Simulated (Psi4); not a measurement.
Single-point calculation, with input and output: SnCl2F2

System: SnCl2F2, SMILES [F][Sn]([F])([Cl])[Cl].
Method: TPSSh/def2-SVP, RKS, core potentials def2 (Psi4 1.11).

The geometry comes from this level: PBE0-D4/def2-TZVP.

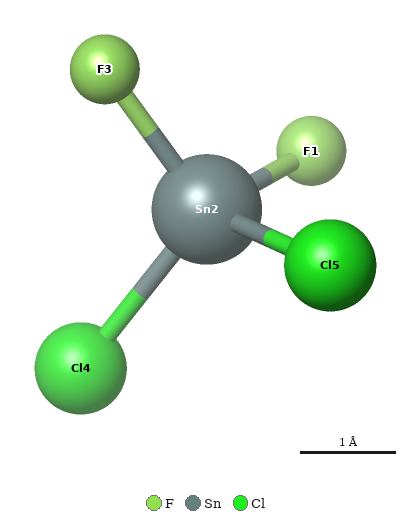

The input geometry (ball-and-stick view, seen at a tilt; atoms are numbered from 1 in the order of the input). Sticks mark near contacts. Bond lengths as drawn: Cl–Sn 2.27 Å and F–Sn 1.89 Å.

The input (calc.py):
```python
import psi4

psi4.set_memory(1600000000)
psi4.set_num_threads(1)
psi4.core.set_output_file('output.dat', False)

m = psi4.geometry("""
0 1
F     -0.136000    -0.318500     1.871500
Sn     0.031600    -0.036600     0.013600
F      1.509000    -1.080200    -0.523100
Cl    -1.837700    -0.793000    -1.030000
Cl     0.483000     2.154700    -0.373400
units angstrom
symmetry c1
""")

options = {'basis': 'def2-SVP', 'reference': 'rks', 'scf_type': 'df', 'guess': 'sapgau'}
psi4.set_options(options)

E, wfn = psi4.energy("TPSSH", return_wfn=True)
print('E =', round(E, 9))
```

Run on 1 thread of Intel Xeon (Sapphire Rapids), 16 GiB of memory available, shared host.

Launch command:
```bash
python calc.py
```

The program's output:
```
=> Loading Basis Set <=

    Name: DEF2-SVP
    Role: ORBITAL
    Keyword: BASIS

    !!!  WARNING: ECP capability is in beta. Please check occupations closely.  !!!

         ---------------------------------------------------------
                                   SCF
                              RKS Reference
                        1 Threads,   1525 MiB Core
         ---------------------------------------------------------

  ==> Geometry <==

    Molecular point group: c1
    Full point group: C1

    Geometry (in Angstrom), charge = 0, multiplicity = 1:

       Center              X                  Y                   Z               Mass
    ------------   -----------------  -----------------  -----------------  -----------------
         F           -0.059196804591    -0.391603229813     1.967301816876    18.998403162730
         SN           0.108403195409    -0.109703229813     0.109401816876   119.902201630000
         F            1.585803195409    -1.153303229813    -0.427298183124    18.998403162730
         CL          -1.760896804591    -0.866103229813    -0.934198183124    34.968852682000
         CL           0.559803195409     2.081596770187    -0.277598183124    34.968852682000

  Running in c1 symmetry.

  Rotational constants: A =      0.07203  B =      0.04968  C =      0.04194 [cm^-1]
  Rotational constants: A =   2159.35184  B =   1489.43231  C =   1257.22390 [MHz]
  Nuclear repulsion =  435.160608896010217

  Charge       = 0
  Multiplicity = 1
  Electrons    = 74
  Nalpha       = 37
  Nbeta        = 37

  ==> Algorithm <==

  SCF Algorithm Type is DF.
  DIIS enabled.
  MOM disabled.
  Fractional occupation disabled.
  Guess Type is SAPGAU.
  Energy threshold   = 1.00e-06
  Density threshold  = 1.00e-06
  Integral threshold = 1.00e-12

  ==> Primary Basis <==

  Basis Set: DEF2-SVP
    Blend: DEF2-SVP
    Number of shells: 38
    Number of basis functions: 90
    Number of Cartesian functions: 96
    Spherical Harmonics?: true
    Max angular momentum: 2

  Core potential: DEF2-SVP
    Number of shells: 4
    Number of ECP primitives: 18
    Number of ECP core electrons: 28
    Max angular momentum: 3

  ==> DFT Potential <==

   => LibXC <=

    Version 7.1.2

   => Composite Functional: TPSSH <=

    TPSSh Hyb-GGA Exchange-Correlation Functional

    Deriv               =              1
    GGA                 =           TRUE
    Meta                =           TRUE

    Exchange Hybrid     =           TRUE
    MP2 Hybrid          =          FALSE

   => Exchange Functionals <=

    0.9000   Tao, Perdew, Staroverov & Scuseria

   => Exact (HF) Exchange <=

    0.1000               HF

   => Correlation Functionals <=

    1.0000   Tao, Perdew, Staroverov & Scuseria

   => LibXC Density Thresholds  <==

    XC_HYB_MGGA_XC_TPSSH:  1.00E-15

   => Molecular Quadrature <=

    Radial Scheme          =       TREUTLER
    Pruning Scheme         =           NONE
    Nuclear Scheme         =       TREUTLER

    Blocking Scheme        =         OCTREE
    BS radius alpha        =              1
    Pruning alpha          =              1
    Radial Points          =             75
    Spherical Points       =            302
    Total Points           =         106930
    Total Blocks           =            886
    Max Points             =            256
    Max Functions          =             86
    Weights Tolerance      =       1.00E-15

   => Loading Basis Set <=

    Name: (DEF2-SVP AUX)
    Role: JKFIT
    Keyword: DF_BASIS_SCF

   => Loading Basis Set <=

    Name: SAP_HELFEM_LARGE
    Role: ORBITAL
    Keyword: SAPGAU_BASIS

  ==> Integral Setup <==

  DFHelper Memory: AOs need 0.040 GiB; user supplied 0.655 GiB.
  SCF_SUBTYPE=INCORE selected. In-core MEM_DF algorithm will be used.
  Using in-core AOs.

  ==> MemDFJK: Density-Fitted J/K Matrices <==

    J tasked:                   Yes
    K tasked:                   Yes
    wK tasked:                   No
    Memory [MiB]:               670
    Algorithm:                 Core
    Schwarz Cutoff:           1E-12
    Mask sparsity (%):       7.3086
    Fitting Condition:        1E-10

   => Auxiliary Basis Set <=

  Basis Set: (DEF2-SVP AUX)
    Blend: DEF2-UNIVERSAL-JKFIT
    Number of shells: 172
    Number of basis functions: 628
    Number of Cartesian functions: 805
    Spherical Harmonics?: true
    Max angular momentum: 5

  Cached 100.0% of DFT collocation blocks in 0.463 [GiB].

  Minimum eigenvalue in the overlap matrix is 2.6999072866E-02.
  Reciprocal condition number of the overlap matrix is 7.9775865773E-03.
    Using symmetric orthogonalization.

  ==> Pre-Iterations <==

   -------------------------------------------------------
    Irrep   Nso     Nmo     Nalpha   Nbeta   Ndocc  Nsocc
   -------------------------------------------------------
     A         90      90      37      37      37       0
   -------------------------------------------------------
    Total      90      90      37      37      37       0
   -------------------------------------------------------

  ==> Iterations <==

                           Total Energy        Delta E     RMS |[F,P]|

   @DF-RKS iter   1: -1102.88984889314384   -1.10289e+03   9.38520e-02 DIIS/ADIIS
   @DF-RKS iter   2: -1246.29809896975075   -1.43408e+02   1.70613e-01 ADIIS
   @DF-RKS iter   3: -1251.83342134043892   -5.53532e+00   8.85693e-02 DIIS/ADIIS
   @DF-RKS iter   4: -1309.82534779720777   -5.79919e+01   5.51745e-02 DIIS/ADIIS
   @DF-RKS iter   5: -1318.62884620846808   -8.80350e+00   3.81521e-02 DIIS/ADIIS
   @DF-RKS iter   6: -1324.59998459657209   -5.97114e+00   4.31052e-02 DIIS/ADIIS
   @DF-RKS iter   7: -1333.21348740367193   -8.61350e+00   1.35557e-02 DIIS/ADIIS
   @DF-RKS iter   8: -1333.45788534048233   -2.44398e-01   1.18896e-02 DIIS/ADIIS
   @DF-RKS iter   9: -1334.00576698719033   -5.47882e-01   1.08023e-03 DIIS/ADIIS
   @DF-RKS iter  10: -1334.00761747076353   -1.85048e-03   8.53576e-04 DIIS/ADIIS
   @DF-RKS iter  11: -1334.01034510462659   -2.72763e-03   3.55553e-04 DIIS/ADIIS
   @DF-RKS iter  12: -1334.01052558854281   -1.80484e-04   2.98694e-04 DIIS/ADIIS
   @DF-RKS iter  13: -1334.01077941791254   -2.53829e-04   5.04720e-05 DIIS
   @DF-RKS iter  14: -1334.01078857512925   -9.15722e-06   1.00815e-05 DIIS
   @DF-RKS iter  15: -1334.01078915608264   -5.80953e-07   2.64521e-06 DIIS
   @DF-RKS iter  16: -1334.01078918858593   -3.25033e-08   3.08753e-07 DIIS
  Energy and wave function converged.

  ==> Post-Iterations <==

   Electrons on quadrature grid:
      Ntotal   =   73.9998168162 ; deviation = -1.832e-04

    Orbital Energies [Eh]
    ---------------------

    Doubly Occupied:

       1A   -101.391073     2A   -101.391044     3A    -24.606216
       4A    -24.606187     5A     -9.417522     6A     -9.417506
       7A     -7.171803     8A     -7.171794     9A     -7.163328
      10A     -7.163317    11A     -7.163315    12A     -7.163309
      13A     -5.126733    14A     -3.482623    15A     -3.481333
      16A     -3.480604    17A     -1.161382    18A     -1.149319
      19A     -1.095331    20A     -1.087302    21A     -1.086818
      22A     -1.068444    23A     -1.040414    24A     -0.834425
      25A     -0.819878    26A     -0.539104    27A     -0.439123
      28A     -0.434275    29A     -0.431809    30A     -0.391025
      31A     -0.390950    32A     -0.386699    33A     -0.379342
      34A     -0.353788    35A     -0.351144    36A     -0.345526
      37A     -0.342427

    Virtual:

      38A     -0.132945    39A     -0.009180    40A      0.001897
      41A      0.020486    42A      0.114005    43A      0.173247
      44A      0.215460    45A      0.224646    46A      0.295313
      47A      0.315834    48A      0.404058    49A      0.436781
      50A      0.474662    51A      0.557914    52A      0.599583
      53A      0.711710    54A      0.719668    55A      0.722436
      56A      0.726071    57A      0.728276    58A      0.764507
      59A      0.764973    60A      0.771008    61A      0.821911
      62A      0.852454    63A      0.895041    64A      0.912667
      65A      0.924051    66A      1.001602    67A      1.153609
      68A      1.170096    69A      1.186719    70A      1.222094
      71A      1.242738    72A      1.245924    73A      1.335541
      74A      1.360494    75A      1.644425    76A      1.672304
      77A      3.031453    78A      3.054483    79A      3.056058
      80A      3.059688    81A      3.064871    82A      3.090144
      83A      3.093405    84A      3.124333    85A      3.182200
      86A      3.190059    87A     15.095370    88A     15.152606
      89A     15.159055    90A     51.829008

    Final Occupation by Irrep:
              A
    DOCC [    37 ]
    NA   [    37 ]
    NB   [    37 ]

  @DF-RKS Final Energy: -1334.01078918858593

   => Energetics <=

    Nuclear Repulsion Energy =            435.1606088960102170
    One-Electron Energy =               -2792.5003195703302481
    Two-Electron Energy =                1109.6715303754158413
    DFT Exchange-Correlation Energy =     -86.3426088896818413
    Empirical Dispersion Energy =           0.0000000000000000
    VV10 Nonlocal Energy =                  0.0000000000000000
    Total Energy =                      -1334.0107891885859317

Computation Completed

Properties will be evaluated at   0.000000,   0.000000,   0.000000 [a0]

Properties computed using the SCF density matrix

 Multipole Moments:

 ------------------------------------------------------------------------------------
     Multipole            Electronic (a.u.)      Nuclear  (a.u.)        Total (a.u.)
 ------------------------------------------------------------------------------------

 L = 1.  Multiply by 2.5417464519 to convert [e a0] to [Debye]
 Dipole X            :          7.8250940           -8.1149820           -0.2898880
 Dipole Y            :         -7.9188885            8.2122981            0.2934095
 Dipole Z            :          7.8972820           -8.1894410           -0.2921590
 Magnitude           :                                                    0.5054514

 ------------------------------------------------------------------------------------

	total time  =         13 seconds =       0.22 minutes
```

Standard output:
```
E = -1334.010789189
```

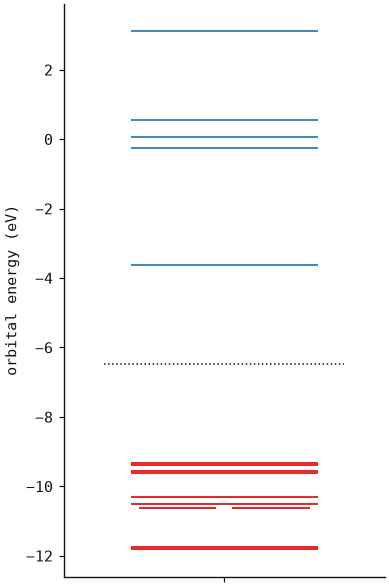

Orbital energies near the frontier; the dotted line parts filled from empty levels, and levels within 0.02 eV of each other stand side by side. Highest filled −9.32 eV, lowest empty −3.62 eV, 5.70 eV apart.

Summary:

| quantity | value |
| --- | --- |
| outcome | converged |
| total energy | −1334.010789 hartree |
| basis functions | 90 |
| HOMO | −9.32 eV |
| LUMO | −3.62 eV |
| dipole moment | 1.28 D |
| wall time | 14 s |
| peak memory | 0.78 GiB |
